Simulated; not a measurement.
# Si5Ge3: levels at named points, part 2 of 3

Aim: the gap, band edges and levels at named points of Si5Ge3.

DFT PBEsol, scalar-relativistic, plane waves, PAW.

**3. The relaxation**

input.yaml

```yaml
crystal:
  lattice:
    - [0.0, 5.5136325, 5.5136325]
    - [5.5136325, 0.0, 5.5136325]
    - [5.5136325, 5.5136325, 0.0]
  atoms:
    - { symbol: Si, position: [0.375, 0.375, 0.375] }
    - { symbol: Si, position: [0.375, 0.375, 0.875] }
    - { symbol: Si, position: [0.375, 0.875, 0.375] }
    - { symbol: Ge, position: [0.375, 0.875, 0.875] }
    - { symbol: Si, position: [0.875, 0.375, 0.375] }
    - { symbol: Si, position: [0.875, 0.375, 0.875] }
    - { symbol: Si, position: [0.875, 0.875, 0.375] }
    - { symbol: Ge, position: [0.875, 0.875, 0.875] }
    - { symbol: Si, position: [0.25, 0.25, 0.25] }
    - { symbol: Si, position: [0.25, 0.25, 0.75] }
    - { symbol: Ge, position: [0.25, 0.75, 0.25] }
    - { symbol: Si, position: [0.25, 0.75, 0.75] }
    - { symbol: Ge, position: [0.75, 0.25, 0.25] }
    - { symbol: Ge, position: [0.75, 0.25, 0.75] }
    - { symbol: Si, position: [0.75, 0.75, 0.25] }
    - { symbol: Ge, position: [0.75, 0.75, 0.75] }
basis:
  ecutwfc: 420
kpoints:
  mp_grid: { grid: [6, 6, 6] }
hamiltonian:
  xc: pbesol
scf:
  occupations: { method: gaussian, width: 0.02 }
output:
  forces: true
  stress: true
  eigenvalues: true
  write_density: true
  write_potential: true
  elf: true
  volumetric_format: npy
relax:
  adjacent_minimum: "off"
  f_tol: 0.005
  max_steps: 80
  cell: { stress_tol: 0.05 }
```

Command:

```sh
> dft run input.yaml --threads 4 --pin off --max-ram 10240MiB --backend cpu --events-out ev --progress --plain --runs-dir out
```

Log:

```text
Warning: RAYON_NUM_THREADS=4 ignored (pool sized by the plan → 4); use --threads N
Engine: dft, x86_64-unknown-linux-gnu
Pseudopotentials: kind: paw
Pseudopotential: Si, paw, valence charge 4, recommended cutoff 420 eV (normal), Si.paw
Pseudopotential: Ge, paw, valence charge 14, recommended cutoff 420 eV (normal), Ge.paw
Functional definition: PBEsol
  exchange = pbesol_x
  correlation = pbesol_c
Crystal: 16 atoms, lattice volume = 335.230 Å³
Basis set: ecut = 420 eV, 6567 PW (Γ), exchange–correlation on 108×108×108 points (8 copies of the dense FFT grid, shifted against one another)
Bands: 78, of which v1, the nominal top of the filled ones, is band 62 counted from 1 (61 counted from 0)
Symmetry: 2 space group operations
Space group: C2 (ITA 5), of the structure as read, at distance tolerance 6.9e-5 Å
k-points: 68 of 216 (time reversal used)
Non-local potential: Si, projectors of the file, l = 0: 2, l = 1: 2, l = 2: 2
Non-local potential: Ge, projectors of the file, l = 0: 2, l = 1: 2, l = 2: 3, l = 3: 1
PAW form: soft (Blöchl's): semilocal exchange-correlation on the pseudo side does not see the compensation charge
PAW frozen core: Si, regenerated for the run's functional, and the local potential with it (the file was generated under x = pbe(κ = 0.804, μ = 0.2195149727645171), c = pbe(β = 0.06672455060314922))
PAW frozen core: Ge, regenerated for the run's functional, and the local potential with it (the file was generated under x = pbe(κ = 0.804, μ = 0.2195149727645171), c = pbe(β = 0.06672455060314922))
PAW one-centre angular grid: Si, 110 points (default); XC on 64 Gauss nodes
PAW one-centre angular grid: Ge, 590 points (default); XC on 64 Gauss nodes
Initial density: superposition of atomic densities (neutral atoms: chi_scale 0, normalization atom), corrected by the library's trained network
Initial wavefunctions: pseudopotential atomic-orbital guess
Functional: x = pbesol(κ = 0.804, μ = 0.12345679012345678), c = pbesol(β = 0.046)
SCF iter   1: F=—  HF=-31735.641033 eV  |F-HF|=—  |Δ(HF+E_count)|=         —  Δρ=2.83e-3  dr2=3.55e-2  ethr=1.77e-3  ⟨swp⟩=6.7  Hψ=21876  notcnv=0  defer=79
preconditioner: auto → Resta (q_TF=auto, 2.312 Å⁻¹)  ε∞=5.1  [insulator: Δε(μ)=0.431 eV  Ē_g=7.998 eV  σ=0.020 eV  W_gap=1.00  n_scr=64 (ndim 8)  ℏωp=16.2 eV  f_vac=0.000  D(μ)=0.00/eV (n_scr^D=0)  ε∞_Penn≈5.1]
SCF iter   2: F=—  HF=-31735.631234 eV  |F-HF|=—  |Δ(HF+E_count)|=   9.80e-3  Δρ=1.71e-3  dr2=1.26e-2  ethr=2.86e-5  ⟨swp⟩=2.0  Hψ=7106  notcnv=0  defer=483
SCF iter   3: F=—  HF=-31735.630258 eV  |F-HF|=—  |Δ(HF+E_count)|=   9.76e-4  Δρ=7.19e-4  dr2=9.37e-4  ethr=1.01e-5  ⟨swp⟩=2.0  Hψ=9428  notcnv=0  defer=483
SCF iter   4: F=—  HF=-31735.629149 eV  |F-HF|=—  |Δ(HF+E_count)|=   1.11e-3  Δρ=2.91e-4  dr2=2.35e-4  ethr=7.55e-7  ⟨swp⟩=2.0  Hψ=8930  notcnv=0  defer=483
SCF iter   5: F=—  HF=-31735.629235 eV  |F-HF|=—  |Δ(HF+E_count)|=   8.63e-5  Δρ=1.22e-4  dr2=3.39e-5  ethr=1.90e-7  ⟨swp⟩=2.0  Hψ=8677  notcnv=0  defer=483
SCF iter   6: F=—  HF=-31735.629124 eV  |F-HF|=—  |Δ(HF+E_count)|=   1.11e-4  Δρ=3.23e-5  dr2=2.84e-6  ethr=2.74e-8  ⟨swp⟩=2.0  Hψ=8930  notcnv=0  defer=483
SCF iter   7: F=—  HF=-31735.629125 eV  |F-HF|=—  |Δ(HF+E_count)|=   1.81e-7  Δρ=1.37e-5  dr2=3.91e-7  ethr=2.29e-9  ⟨swp⟩=2.0  Hψ=8930  notcnv=0  defer=483
SCF iter   8: F=-31735.629124 eV  HF=-31735.629124 eV  |F-HF|=6.17e-8  |Δ(HF+E_count)|=   3.34e-7  Δρ=4.95e-6  dr2=3.45e-8  ethr=8.06e-11  ⟨swp⟩=15.2  Hψ=41991  notcnv=0
SCF 1 converged in 8 iterations: F = -31735.629124 eV  dr2 = 3.45e-8
relax step   1: F+E_penalty+E_count = -31735.62912421 eV  Δ(F+E_penalty+E_count) = +0.000e0 eV  max|allowed force component| = 5.452e-1 eV/Å  Δτ_max = 0.0000 Å  P = +0.076 GPa  Ω = 335.230 Å³  (8 SCF iters, dr2 threshold 1.00e-7 eV, accepted)
Crystal: 16 atoms, lattice volume = 335.484 Å³
Initial density: handed on by an earlier stage of this run
Initial wavefunctions: those handed on with the density
iter 1 solved again at ethr=1.65e-5 eV; its pass at ethr=3.10e-3 eV (dr2=2.05e-2 eV) is discarded
SCF iter   1: F=—  HF=-31735.723433 eV  |F-HF|=—  |Δ(HF+E_count)|=         —  Δρ=2.41e-3  dr2=2.29e-2  ethr=1.65e-5  ⟨swp⟩=4.9  Hψ=22233  notcnv=0  defer=7
preconditioner: auto → Resta (q_TF=auto, 2.311 Å⁻¹)  ε∞=5.1  [insulator: Δε(μ)=0.346 eV  Ē_g=7.986 eV  σ=0.020 eV  W_gap=1.00  n_scr=64 (ndim 8)  ℏωp=16.2 eV  f_vac=0.000  D(μ)=0.00/eV (n_scr^D=0)  ε∞_Penn≈5.1]
SCF iter   2: F=—  HF=-31735.719527 eV  |F-HF|=—  |Δ(HF+E_count)|=   3.91e-3  Δρ=1.31e-3  dr2=6.25e-3  ethr=1.65e-5  ⟨swp⟩=3.0  Hψ=6878  notcnv=0  defer=14
SCF iter   3: F=—  HF=-31735.718205 eV  |F-HF|=—  |Δ(HF+E_count)|=   1.32e-3  Δρ=2.20e-4  dr2=2.63e-4  ethr=5.04e-6  ⟨swp⟩=3.1  Hψ=7482  notcnv=0  defer=13
SCF iter   4: F=—  HF=-31735.718124 eV  |F-HF|=—  |Δ(HF+E_count)|=   8.13e-5  Δρ=1.08e-4  dr2=3.90e-5  ethr=2.12e-7  ⟨swp⟩=2.1  Hψ=9803  notcnv=0  defer=15
SCF iter   5: F=—  HF=-31735.718090 eV  |F-HF|=—  |Δ(HF+E_count)|=   3.39e-5  Δρ=3.75e-5  dr2=6.21e-6  ethr=3.14e-8  ⟨swp⟩=2.0  Hψ=9487  notcnv=0  defer=13
SCF iter   6: F=-31735.718092 eV  HF=-31735.718092 eV  |F-HF|=7.37e-8  |Δ(HF+E_count)|=   1.62e-6  Δρ=6.73e-6  dr2=2.17e-7  ethr=1.29e-9  ⟨swp⟩=14.4  Hψ=42621  notcnv=0
SCF 2 converged in 6 iterations: F = -31735.718092 eV  dr2 = 2.17e-7
relax step   2: F+E_penalty+E_count = -31735.71809166 eV  Δ(F+E_penalty+E_count) = -8.897e-2 eV  max|allowed force component| = 5.895e-2 eV/Å  Δτ_max = 0.0351 Å  P = -0.045 GPa  Ω = 335.484 Å³  energy of the carried Pulay correction = -4.135e-5 eV  (6 SCF iters, dr2 threshold 1.60e-6 eV, accepted)
Crystal: 16 atoms, lattice volume = 335.373 Å³
iter 1 solved again at ethr=3.72e-7 eV; its pass at ethr=3.10e-3 eV (dr2=4.62e-4 eV) is discarded
SCF iter   1: F=—  HF=-31735.719902 eV  |F-HF|=—  |Δ(HF+E_count)|=         —  Δρ=2.98e-4  dr2=5.14e-4  ethr=3.72e-7  ⟨swp⟩=3.5  Hψ=18134  notcnv=0  defer=1
preconditioner: auto → Resta (q_TF=auto, 2.311 Å⁻¹)  ε∞=5.1  [insulator: Δε(μ)=0.342 eV  Ē_g=7.986 eV  σ=0.020 eV  W_gap=1.00  n_scr=64 (ndim 8)  ℏωp=16.2 eV  f_vac=0.000  D(μ)=0.00/eV (n_scr^D=0)  ε∞_Penn≈5.1]
SCF iter   2: F=—  HF=-31735.719810 eV  |F-HF|=—  |Δ(HF+E_count)|=   9.22e-5  Δρ=1.62e-4  dr2=1.29e-4  ethr=3.72e-7  ⟨swp⟩=2.0  Hψ=6215  notcnv=0
SCF iter   3: F=—  HF=-31735.719690 eV  |F-HF|=—  |Δ(HF+E_count)|=   1.19e-4  Δρ=3.56e-5  dr2=7.67e-6  ethr=1.04e-7  ⟨swp⟩=2.0  Hψ=6563  notcnv=0
SCF iter   4: F=—  HF=-31735.719689 eV  |F-HF|=—  |Δ(HF+E_count)|=   1.03e-6  Δρ=1.68e-5  dr2=8.94e-7  ethr=6.19e-9  ⟨swp⟩=2.0  Hψ=9520  notcnv=0
SCF iter   5: F=-31735.719689 eV  HF=-31735.719688 eV  |F-HF|=2.12e-8  |Δ(HF+E_count)|=   8.44e-7  Δρ=5.85e-6  dr2=1.44e-7  ethr=1.75e-10  ⟨swp⟩=15.9  Hψ=47312  notcnv=0
SCF 3 converged in 5 iterations: F = -31735.719689 eV  dr2 = 1.44e-7
  Residual-converged pass: ⟨swp⟩=1.0  Hψ=5578  notcnv=0  max |occ|·‖R‖ = 7.1e-9 eV (tolerance 1.0e-8 eV)  dr2=1.44e-7  dr2_onsite=4.51e-9  max |Δocc| = 5.8e-43
relax step   3: F+E_penalty+E_count = -31735.71968851 eV  Δ(F+E_penalty+E_count) = -1.597e-3 eV  max|allowed force component| = 1.236e-2 eV/Å  Δτ_max = 0.0041 Å  P = -0.010 GPa  Ω = 335.373 Å³  energy of the carried Pulay correction = -2.326e-5 eV  (5 SCF iters, dr2 threshold 2.17e-7 eV, accepted)
[... 9 lines left out ...]
relax step   4: F+E_penalty+E_count = -31735.71971579 eV  Δ(F+E_penalty+E_count) = -2.728e-5 eV  max|allowed force component| = 4.249e-4 eV/Å  Δτ_max = 0.0007 Å  P = +0.003 GPa  Ω = 335.325 Å³  energy of the carried Pulay correction = -1.537e-5 eV  (5 SCF iters, dr2 threshold 9.55e-9 eV, accepted)
Initial wavefunctions: pseudopotential atomic-orbital guess (no wavefunctions were taken with the density)
iter 1 solved again at ethr=2.81e-7 eV; its pass at ethr=3.10e-3 eV (dr2=3.48e-4 eV) is discarded
SCF iter   1: F=—  HF=-31735.719789 eV  |F-HF|=—  |Δ(HF+E_count)|=         —  Δρ=1.65e-6  dr2=5.60e-9  ethr=2.81e-7  ⟨swp⟩=3.9  Hψ=35055  notcnv=0
eigensolver tolerance schedule: the retry pair's looser diagonalisation over-reported the residual by 62200.84 of it (diagonalisation noise at an unbounded share of the residual, at the tolerance the schedule requests for it); recorded, not acted on — ethr = c·dr2/N_el stays at c = 1.0e-1
SCF iter   2: F=—  HF=-31735.719716 eV  |F-HF|=—  |Δ(HF+E_count)|=   7.31e-5  Δρ=1.03e-6  dr2=2.32e-9  ethr=4.52e-12  ⟨swp⟩=3.2  Hψ=13765  notcnv=0
SCF iter   3: F=—  HF=-31735.719716 eV  |F-HF|=—  |Δ(HF+E_count)|=   1.93e-9  Δρ=5.75e-7  dr2=1.05e-9  ethr=1.87e-12  ⟨swp⟩=2.0  Hψ=7344  notcnv=0
SCF iter   4: F=-31735.719716 eV  HF=-31735.719716 eV  |F-HF|=2.55e-11  |Δ(HF+E_count)|=  3.46e-10  Δρ=1.66e-7  dr2=1.47e-10  ethr=1.00e-12  ⟨swp⟩=5.4  Hψ=27554  notcnv=0
SCF 5 converged in 4 iterations: F = -31735.719716 eV  dr2 = 1.47e-10
relax step   5: F+E_penalty+E_count = -31735.71971579 eV  Δ(F+E_penalty+E_count) = -1.855e-10 eV  max|allowed force component| = 4.285e-4 eV/Å  Δτ_max = 0.0000 Å  P = +0.003 GPa  Ω = 335.325 Å³  stress off target by 3.09e-3 GPa  SCF on the basis re-selected at this cell (its energy is not comparable with the rows above)  (4 SCF iters)
basis re-selected at this cell: Δ(F+E_penalty+E_count) = -1.855e-10 eV, ΔP = +0.000 GPa vs the last step (what re-selecting the basis moved, of the pressure what is left beyond the Pulay correction that the steps carried, after the strain that the cell walked since its last selection, with what the two solves' SCF thresholds leave and, on support functions, any second-order correction that the steps lacked; it is no measure of the basis error at this ecutwfc). This SCF's stress stands 3.09e-3 GPa from its target on what of the cell is left free (relax.cell.stress_tol is 5.00e-2 GPa) and its largest allowed force component is 4.29e-4 eV/Å (relax.f_tol is 5.00e-3 eV/Å): within both
SCF converged after 4 iterations
Free energy (F): -31735.719716 eV
Harris-Foulkes:  -31735.719716 eV  (|F-HF|=2.55e-11)
Internal energy: -31735.719716 eV  (E = F + TS)
E sigma→0 (E₀):  -31735.719716 eV
Fermi energy:    7.293463 eV
--- Per-component energies (eV) ---
  E_band       = -915.420852
  E_kinetic    = 1072.089943
  E_local      = -17762.745008  (includes V_loc(G=0)·N_el)
  E_nonlocal   = 2783.411543
  E_hartree    = 7879.045295
  E_xc         = -996.699659
  E_vxc        = -856.945142  (∫ρ·V_xc dr)
  E_paw        = -16866.337182  (= ΣΔE_a)
  E_vpaw       = -1909.324191  (= ΣTr[D̂ρ^β])
  E_aug_tail   = 0.001931  (compensation charges beyond the density's cutoff)
  E_ewald      = -7850.309803
  E_core_change = 5.823224  (= ΣΔE_core)
  E_smearing   = -0.000000  (= −TS)
  E_closure    = -0.000000  (closes the sum)
  Σ components = -31735.719716   (vs F -31735.719716, Δ=0.00e0)
--- Forces (eV/Å), atoms counted from 1 ---
  atom   1  Si    -0.00006208     0.00000038    -0.00033887
  atom   2  Si     0.00010869    -0.00007491     0.00040133
  atom   3  Si     0.00010869     0.00007491    -0.00040133
  atom   4  Ge    -0.00000047     0.00024123     0.00019652
  atom   5  Si    -0.00006208    -0.00000038     0.00033887
  atom   6  Si    -0.00012839     0.00024988     0.00004520
  atom   7  Si    -0.00012839    -0.00024988    -0.00004520
  atom   8  Ge    -0.00000047    -0.00024123    -0.00019652
  atom   9  Si     0.00033929    -0.00000000     0.00000000
  atom  10  Si     0.00017435    -0.00040424    -0.00025775
  atom  11  Ge    -0.00004391    -0.00002458     0.00032831
  atom  12  Si    -0.00042852    -0.00000000     0.00000000
  atom  13  Ge    -0.00028945    -0.00000000     0.00000000
  atom  14  Ge    -0.00004391     0.00002458    -0.00032831
  atom  15  Si     0.00017435     0.00040424     0.00025775
  atom  16  Ge     0.00028206    -0.00000000     0.00000000
  max |Σ_I F_I| component: 2.49e-7 eV/Å
--- Stress (GPa, compression-positive) ---
        0.002770       0.000000       0.000000
        0.000000       0.002790       0.000062
        0.000000       0.000062       0.003073
  P = ⅓ Tr σ = 0.0029 GPa (0.029 kbar)
--- Band table (eV; the first three rows and the last of 68) ---
  k-point 0: bands = ["-17.3486", "-17.3318", "-17.3020", "-17.2944", "-17.2341", "-17.2338", "-17.2318", "-17.2303", "-17.2187", "-17.1998", "-17.1976", "-17.1973", "-17.1954", "-17.1830", "-17.1822", "-17.1815", "-17.1791", "-17.1732", "-17.1714", "-17.1610", "-17.1554", "-17.1395", "-17.1347", "-17.1215", "-17.1188", "-17.0983", "-17.0927", "-17.0765", "-17.0601", "-17.0253", "-5.2290", "-3.2030", "-3.0854", "-2.8685", "-2.7380", "-1.4912", "-1.2664", "-1.2209", "-1.0210", "-0.9686", "-0.8388", "-0.2470", "-0.1339", "-0.0086", "0.0732", "4.0988", "4.1253", "4.1432", "4.1445", "4.1606", "4.1843", "5.6911", "5.7070", "5.7310", "5.7819", "5.8575", "5.9052", "5.9427", "5.9601", "7.1083", "7.1096", "7.1214", "7.4655", "7.5488", "7.6101", "7.6980", "7.8325", "7.8945", "7.9761", "8.0786", "8.2647", "8.3856", "9.1987", "9.6186", "9.6237", "9.6274", "10.3624", "10.3981"]
  k-point 1: bands = ["-17.3488", "-17.3318", "-17.3019", "-17.2943", "-17.2340", "-17.2338", "-17.2316", "-17.2302", "-17.2186", "-17.1995", "-17.1976", "-17.1973", "-17.1956", "-17.1832", "-17.1822", "-17.1815", "-17.1792", "-17.1732", "-17.1715", "-17.1613", "-17.1557", "-17.1394", "-17.1347", "-17.1212", "-17.1186", "-17.0983", "-17.0926", "-17.0764", "-17.0602", "-17.0255", "-5.1413", "-3.3524", "-3.1265", "-2.8355", "-2.7850", "-1.9168", "-1.6641", "-1.6084", "-0.6702", "-0.4242", "-0.3581", "-0.1214", "0.0673", "0.1041", "0.4351", "3.8256", "3.8269", "3.8439", "4.1926", "4.2323", "4.2380", "5.1375", "5.1417", "5.2340", "5.5677", "5.6469", "5.6716", "5.9028", "5.9147", "6.0908", "6.9687", "6.9743", "7.6161", "7.7915", "7.8358", "8.0534", "8.2336", "8.4379", "8.4934", "8.5577", "8.8034", "8.8507", "9.3108", "9.8423", "9.8512", "10.2625", "10.3428", "10.4145"]
  k-point 2: bands = ["-17.3491", "-17.3320", "-17.3017", "-17.2941", "-17.2339", "-17.2338", "-17.2311", "-17.2298", "-17.2185", "-17.1989", "-17.1977", "-17.1973", "-17.1960", "-17.1835", "-17.1824", "-17.1814", "-17.1794", "-17.1732", "-17.1716", "-17.1620", "-17.1563", "-17.1392", "-17.1347", "-17.1207", "-17.1181", "-17.0984", "-17.0925", "-17.0761", "-17.0604", "-17.0258", "-4.8834", "-3.8942", "-3.0225", "-2.7385", "-2.7139", "-2.3502", "-2.1074", "-2.0520", "-0.1860", "0.0687", "0.1232", "0.2271", "0.3391", "0.4156", "1.5104", "3.3839", "3.3847", "3.3908", "4.1570", "4.1580", "4.1891", "4.4149", "4.4571", "4.4683", "4.4947", "5.1899", "5.2662", "5.2745", "6.0363", "6.0420", "6.6476", "6.6533", "7.9133", "8.0905", "8.1448", "8.2981", "8.7816", "8.9082", "9.0540", "9.0918", "9.6777", "9.7729", "9.7921", "10.2813", "10.3052", "10.7044", "10.7262", "10.9905"]
  k-point 67: bands = ["-17.3509", "-17.3317", "-17.3017", "-17.2929", "-17.2343", "-17.2336", "-17.2285", "-17.2280", "-17.2169", "-17.2007", "-17.1990", "-17.1972", "-17.1972", "-17.1846", "-17.1835", "-17.1803", "-17.1801", "-17.1730", "-17.1715", "-17.1630", "-17.1589", "-17.1382", "-17.1349", "-17.1184", "-17.1176", "-17.0977", "-17.0926", "-17.0748", "-17.0605", "-17.0276", "-4.2530", "-4.1324", "-3.4116", "-3.2893", "-3.1344", "-2.9884", "-1.3017", "-0.9367", "-0.8668", "-0.8561", "1.0059", "1.2268", "1.3083", "1.4696", "3.0119", "3.1271", "3.1648", "3.1652", "3.1912", "3.2358", "3.2714", "3.2882", "3.3552", "3.3803", "5.0563", "5.0619", "5.2081", "5.2125", "5.6299", "5.6901", "5.7440", "5.8197", "7.9932", "8.1806", "9.1815", "9.3105", "9.3698", "9.5208", "10.0718", "10.1076", "11.2641", "11.3470", "11.3667", "11.4445", "11.6480", "11.7177", "11.7195", "11.7861"]
--- Relaxed structure (4 steps of the walk, 4 accepted, 1 SCFs on fresh bases) ---
  F+E_penalty+E_count = -31735.71971579 eV   max|allowed force component| = 4.285e-4 eV/Å   (the final SCF, on the basis selected at the relaxed cell)
  cell:  # Å, volume = 335.3248 Å³
    - [0.0, 5.514161485750273, 5.514130209328423]
    - [5.514057456866122, -5.0305268890986774e-5, 5.514180514597314]
    - [5.514057456866122, 5.514211791019164, -5.0305268890986774e-5]
  atoms:
    - { symbol: Si, position: [0.3722256455353312, 0.37236207818007744, 0.37759564839172677] }
    - { symbol: Si, position: [0.3709571121020407, 0.3764345741998343, 0.8764021838439374] }
    - { symbol: Si, position: [0.3762061298541878, 0.8764021838439375, 0.3764345741998343] }
    - { symbol: Ge, position: [0.37190113444083706, 0.8779057445416727, 0.8721830549912665] }
    - { symbol: Si, position: [0.8778166278928647, 0.3775956483917269, 0.3723620781800774] }
    - { symbol: Si, position: [0.8790652850410602, 0.37341855174047545, 0.8737055125077962] }
    - { symbol: Si, position: [0.8738106507106682, 0.8737055125077962, 0.37341855174047534] }
    - { symbol: Ge, position: [0.8780100660262238, 0.8721830549912666, 0.8779057445416726] }
    - { symbol: Si, position: [0.24985948487754323, 0.25014051512245683, 0.25014051512245683] }
    - { symbol: Si, position: [0.24867531133119114, 0.2542739270345575, 0.7484132347004653] }
    - { symbol: Ge, position: [0.24861084573463876, 0.7483525430482469, 0.25450257973408486] }
    - { symbol: Si, position: [0.25281271070161215, 0.747187289298388, 0.747187289298388] }
    - { symbol: Ge, position: [0.7498977463369854, 0.2501022536630148, 0.2501022536630146] }
    - { symbol: Ge, position: [0.7485340314830299, 0.25450257973408463, 0.748352543048247] }
    - { symbol: Si, position: [0.7486375269337864, 0.7484132347004654, 0.2542739270345574] }
    - { symbol: Ge, position: [0.7529796909979977, 0.7470203090020023, 0.7470203090020021] }
```

Wall time 3.5 min (4 threads of Intel Xeon Platinum 8175M at 2.50GHz (Skylake/Cascade Lake), shared host); peak memory 1.7 GiB.

The steps of the relaxation:

| step | energy from step 1 (eV/cell) | largest force component (eV/Å) | pressure (GPa) | volume (Å³) |
| --- | --- | --- | --- | --- |
| 1 | 0.0000 | 0.5452 | 0.08 | 335.23 |
| 2 | -0.0890 | 0.0590 | -0.04 | 335.48 |
| 3 | -0.0906 | 0.0124 | -0.01 | 335.37 |
| 4 | -0.0906 | 0.0004 | 0.00 | 335.32 |
| 5 | -0.0906 | 0.0004 | 0.00 | 335.32 |

Step 1 is the start. Step 5 repeats the geometry before it on a plane-wave basis chosen anew for that cell, so its energy need not be comparable with the rows above.

Lengths and angles in the start's conventional setting:

|  | before | after | change |
| --- | --- | --- | --- |
| a (Å) | 11.027 | 11.028 | 0.0 % |
| b (Å) | 11.027 | 11.028 | 0.0 % |
| c (Å) | 7.797 | 7.798 | 0.0 % |
| volume (Å³/atom) | 20.95 | 20.96 | 0.0 % |
| shortest distance (Å) | 2.387 | 2.354 | -1.4 % |
| space group (0.01 Å) | C2 | C2 | same |

The run keeps the 2 symmetry operations of the start, so it could not have lowered the symmetry.

The maps below are laid out on this run's own conventional cell (a, b, c = 11.028, 11.028, 7.798 Å).

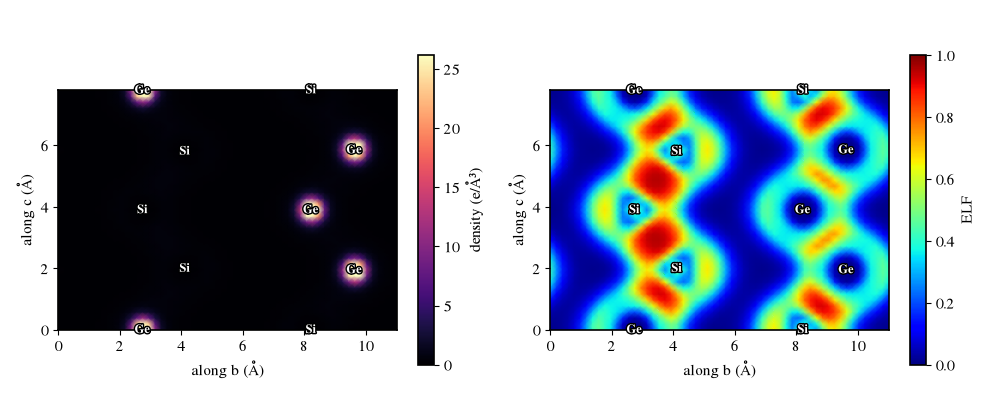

Density (left) and ELF (right) in a lattice plane of the grid's cell (edges 11.03 and 7.80 Å, at 0.000 of the third edge), which holds Si and Ge. Only atoms in the plane are labelled; the density scale stops at 26.16 e/Å³. Both are smooth fields of the valence electrons: close to the nuclei they are not physical.

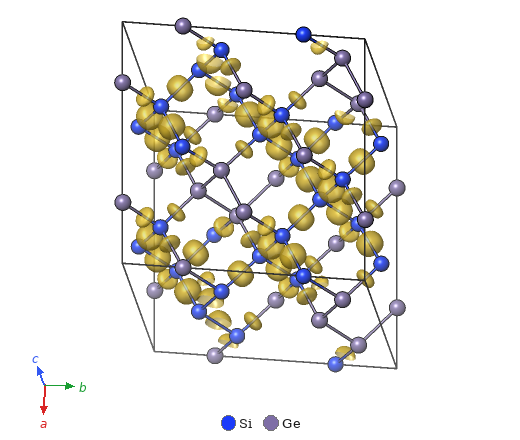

Surface of ELF = 0.85, drawn in one cell.

Outside the cores ELF peaks at 0.95 on the Si–Si line, 1.1 Å from Si; 0.92 on the Si–Ge line, 1.0 Å from Si; 0.76 on the Ge–Ge line, 1.2 Å from Ge.

(Continued in part 3 of 3.)
